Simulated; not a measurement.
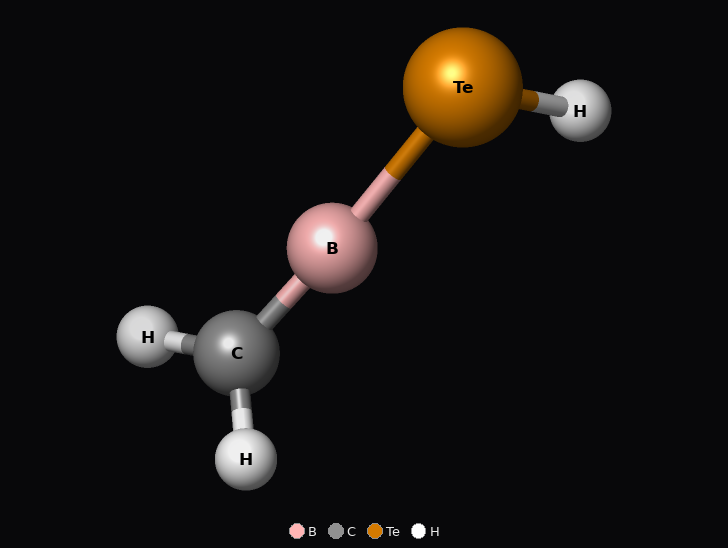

The computed structure is the end point of a PBE-D4/def2-SVP optimisation. No frequency run is at hand to confirm it as a minimum. Properties computed with RKS PBE-D4/def2-SVP, core potentials on Te.

What is the dipole moment?

1.12 D.

Time and hardware: the run behind this (6 atoms in its input) took 18 s of wall time on 2 threads of Arm Neoverse V2. The host was shared, and the program was a development build.
